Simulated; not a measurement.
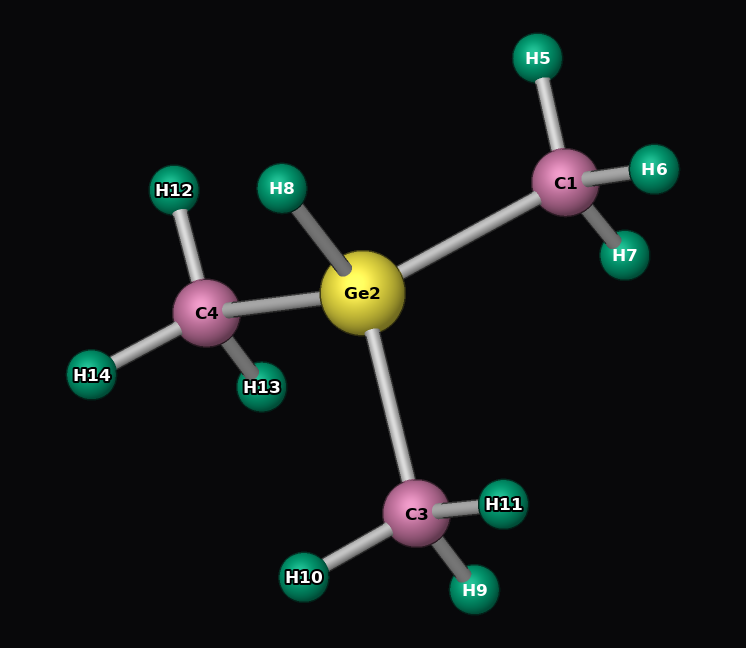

The questions are on Mulliken charges. The computed structure is the end point of a PBE-D4/def2-SVP optimisation. No frequency run is at hand to confirm it as a minimum. Level of theory: RKS PBE-D4/def2-SVP.

Which atom carries the highest charge (most positive or least negative)?

Answer. Ge2 (0.29 e).

And the lowest?

Answer. C1, C3, C4 (−0.24 e).

Give the Mulliken charges atom by atom.

| atom | value (e) |
| --- | --- |
| C1 | −0.24 |
| Ge2 | 0.29 |
| C3 | −0.24 |
| C4 | −0.24 |
| H5 | 0.06 |
| H6 | 0.06 |
| H7 | 0.05 |
| H8 | −0.08 |
| H9 | 0.05 |
| H10 | 0.06 |
| H11 | 0.06 |
| H12 | 0.06 |
| H13 | 0.05 |
| H14 | 0.06 |

Mulliken values depend strongly on the basis set and can even reverse the polarity of a bond.

A run of the calculation behind this (14 atoms in its input) took 4.5 s of wall time on 4 threads of Intel Xeon Platinum 8488C. The host was shared, and the program was a development build.
